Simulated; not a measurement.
**Single-point calculation of LaZn**

LaZn (Pm-3m, 2 atoms in the cell), computed with DFT PBEsol, scalar-relativistic, plane waves, PAW, no spin polarisation.

The structure was built on a prototype by a generator; it need not be a known phase. Figures and captions count atoms from 1; the log counts them from 0 in places.

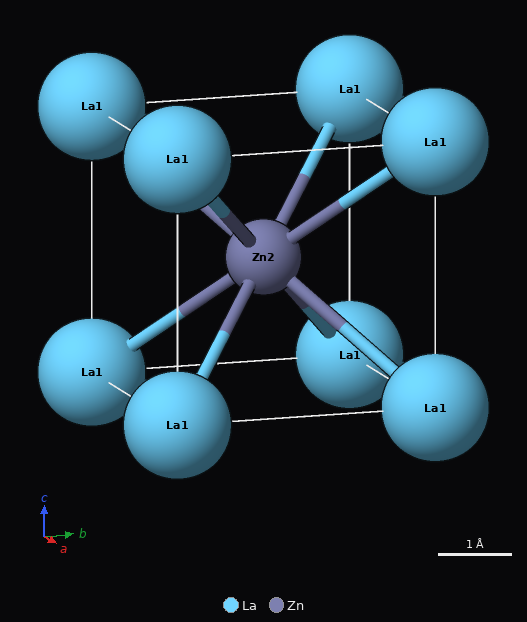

*The structure as given in the input (ball-and-stick view of the cell of the calculation, seen slightly off an axis; atoms are numbered from 1 in the order of the input).*

Key numbers

```csv
quantity,value
outcome,converged
space group (tolerance 0.01 Å),Pm-3m (221)
electrons treated,23
free energy,−9442.7173 eV
Fermi energy,10.582 eV
gap on the k-point mesh,none (metallic)
pressure,−2.34 GPa
largest force (length of the vector),under 0.001 eV/Å
hardware,"4 threads of Arm Neoverse V1, 24 GiB of memory available, shared host"
wall time,0.6 s (CPU time 1.6 s)
peak memory,0.34 GiB
```

Input
```yaml
crystal:
  lattice:
    - [3.7500005926, 0.0, 0.0]
    - [0.0, 3.7500005926, 0.0]
    - [0.0, 0.0, 3.7500005926]
  atoms:
    - { symbol: La, position: [0.0, 0.0, 0.0] }
    - { symbol: Zn, position: [0.5, 0.5, 0.5] }
basis:
  ecutwfc: 420
kpoints:
  mp_grid: { grid: [6, 6, 6] }
hamiltonian:
  xc: pbesol
scf:
  occupations: { method: gaussian, width: 0.1 }
output:
  forces: true
  stress: true
  eigenvalues: true
```

Command:
```bash
dft run input.yaml --threads 4 --pin off --max-ram 10240MiB --backend cpu --events-out ev --progress --plain --runs-dir out
```

Log
```
Engine: dft, aarch64-unknown-linux-gnu
Pseudopotentials: kind: paw
Pseudopotential: La, paw, valence charge 11, recommended cutoff 420 eV (normal), La.paw
Pseudopotential: Zn, paw, valence charge 12, recommended cutoff 420 eV (normal), Zn.paw
Functional definition: PBEsol
  exchange = pbesol_x
  correlation = pbesol_c
Crystal: 2 atoms, lattice volume = 52.734 Å³
Basis set: ecut = 420 eV, 1021 PW (Γ), exchange–correlation on 54×54×54 points (8 copies of the dense FFT grid, shifted against one another)
Bands: 16, of which v1, the nominal top of the filled ones, is band 12 counted from 1 (11 counted from 0)
Symmetry: 48 space group operations
Space group: Pm-3m (ITA 221), of the structure as read, at distance tolerance 3.8e-5 Å
k-points: 20 of 216
Non-local potential: La, projectors of the file, l = 0: 3, l = 1: 2, l = 2: 2, l = 3: 3
Non-local potential: Zn, projectors of the file, l = 0: 2, l = 1: 2, l = 2: 3, l = 3: 1
PAW form: soft (Blöchl's): semilocal exchange-correlation on the pseudo side does not see the compensation charge
PAW frozen core: La, regenerated for the run's functional, and the local potential with it (the file was generated under x = pbe(κ = 0.804, μ = 0.2195149727645171), c = pbe(β = 0.06672455060314922))
PAW frozen core: Zn, regenerated for the run's functional, and the local potential with it (the file was generated under x = pbe(κ = 0.804, μ = 0.2195149727645171), c = pbe(β = 0.06672455060314922))
PAW one-centre angular grid: La, 590 points (default); XC on 64 Gauss nodes
PAW one-centre angular grid: Zn, 590 points (default); XC on 64 Gauss nodes
Initial density: superposition of atomic densities (neutral atoms: chi_scale 0, normalization atom), corrected by the library's trained network
Initial wavefunctions: pseudopotential atomic-orbital guess
Functional: x = pbesol(κ = 0.804, μ = 0.12345679012345678), c = pbesol(β = 0.046)
SCF iter   1: F=—  HF=-9442.719801 eV  |F-HF|=—  |Δ(HF+E_count)|=         —  Δρ=4.04e-3  dr2=5.20e-3  ethr=1.77e-3  ⟨swp⟩=4.5  Hψ=1390  notcnv=0
preconditioner: auto → Kerker (q_TF=auto, 2.376 Å⁻¹)  [metal: Δε(μ)=0.061 eV  Ē_g=9.802 eV  σ=0.100 eV  W_gap=0.33  n_scr=18 (ndim 8)  ℏωp=23.4 eV  f_vac=0.000  D(μ)=3.02/eV (n_scr^D=26)]
SCF iter   2: F=—  HF=-9442.717801 eV  |F-HF|=—  |Δ(HF+E_count)|=   2.00e-3  Δρ=1.63e-3  dr2=1.60e-3  ethr=2.26e-5  ⟨swp⟩=2.0  Hψ=737  notcnv=0  defer=1
SCF iter   3: F=—  HF=-9442.717464 eV  |F-HF|=—  |Δ(HF+E_count)|=   3.37e-4  Δρ=1.15e-3  dr2=6.17e-4  ethr=6.94e-6  ⟨swp⟩=2.0  Hψ=420  notcnv=0  defer=1
SCF iter   4: F=—  HF=-9442.717303 eV  |F-HF|=—  |Δ(HF+E_count)|=   1.61e-4  Δρ=2.85e-4  dr2=3.86e-5  ethr=2.68e-6  ⟨swp⟩=2.0  Hψ=460  notcnv=0  defer=1
SCF iter   5: F=—  HF=-9442.717310 eV  |F-HF|=—  |Δ(HF+E_count)|=   7.48e-6  Δρ=4.08e-5  dr2=1.04e-6  ethr=1.68e-7  ⟨swp⟩=2.0  Hψ=471  notcnv=0  defer=1
SCF iter   6: F=-9442.717310 eV  HF=-9442.717310 eV  |F-HF|=3.00e-8  |Δ(HF+E_count)|=   1.52e-8  Δρ=1.31e-5  dr2=4.81e-8  ethr=4.35e-10  ⟨swp⟩=4.2  Hψ=1608  notcnv=0
SCF 1 converged in 6 iterations: F = -9442.717310 eV  dr2 = 4.81e-8
  greatest PAW one-centre occupation: 0.983 electrons in one spin orbital (limit 2), on the Zn atom at site 1 (counted from 0), in its partial waves of l = 2
```

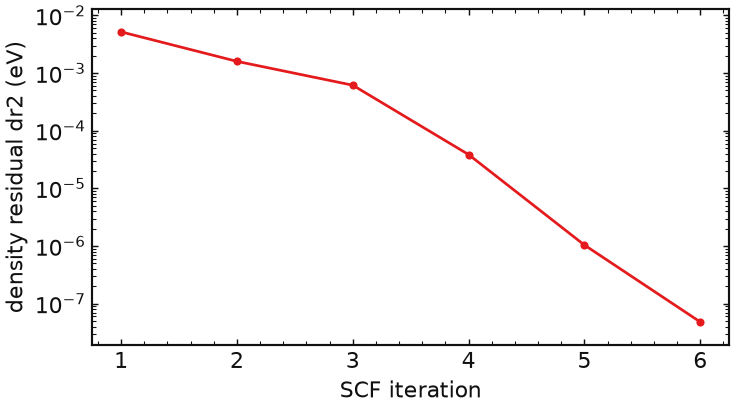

*Convergence of the self-consistent field: density residual dr2 against the SCF iteration.*

The residual falls at every step.

```
SCF converged after 6 iterations
Free energy (F): -9442.717310 eV
Harris-Foulkes:  -9442.717310 eV  (|F-HF|=3.00e-8)
Internal energy: -9442.701529 eV  (E = F + TS)
E sigma→0 (E₀):  -9442.709420 eV
Entropy (-TS):   -0.015781 eV (-7.890 meV/atom)
Fermi energy:    10.582073 eV
--- Per-component energies (eV) ---
  E_band       = 1.038743
  E_kinetic    = 322.795482
  E_local      = -2093.526244  (includes V_loc(G=0)·N_el)
  E_nonlocal   = 707.618613
  E_hartree    = 858.875760
  E_xc         = -274.100574
  E_vxc        = -199.687742  (∫ρ·V_xc dr)
  E_paw        = -7115.274652  (= ΣΔE_a)
  E_vpaw       = -453.916808  (= ΣTr[D̂ρ^β])
  E_aug_tail   = -0.000358  (compensation charges beyond the density's cutoff)
  E_ewald      = -1850.056421
  E_core_change = 0.966864  (= ΣΔE_core)
  E_smearing   = -0.015781  (= −TS)
  E_closure    = 0.000000  (closes the sum)
  Σ components = -9442.717310   (vs F -9442.717310, Δ=0.00e0)
--- Forces (eV/Å), atoms counted from 1 ---
  atom   1  La     0.00000000    -0.00000000    -0.00000000
  atom   2  Zn     0.00000000    -0.00000000     0.00000000
  max |Σ_I F_I| component: 5.40e-29 eV/Å
--- Stress (GPa, compression-positive) ---
       -2.339075      -0.000000       0.000000
       -0.000000      -2.339075       0.000000
        0.000000       0.000000      -2.339075
  P = ⅓ Tr σ = -2.3391 GPa (-23.391 kbar)
--- Band table (eV; the first three rows and the last of 20) ---
  k-point 0: bands = ["-22.1766", "-5.5179", "-5.5179", "-5.5179", "3.6546", "3.6546", "3.7949", "3.7949", "3.7949", "4.5826", "10.2052", "10.2052", "12.3077", "12.3077", "12.3077", "12.4504"]
  k-point 1: bands = ["-22.1596", "-5.7448", "-5.4990", "-5.4990", "3.6667", "3.7019", "3.7952", "3.7952", "3.7979", "5.0178", "10.3069", "10.3464", "12.0889", "12.2627", "12.2627", "12.3994"]
  k-point 2: bands = ["-22.1252", "-6.1621", "-5.4610", "-5.4610", "3.6909", "3.7913", "3.7967", "3.7967", "3.8037", "6.1184", "9.4549", "10.5484", "12.0130", "12.0130", "12.1977", "12.2632"]
  k-point 19: bands = ["-21.9789", "-6.0868", "-6.0868", "-6.0868", "3.7940", "3.7940", "3.7940", "3.9116", "3.9116", "8.5292", "8.5292", "8.5292", "9.0328", "12.4734", "12.4734", "12.4734"]
```
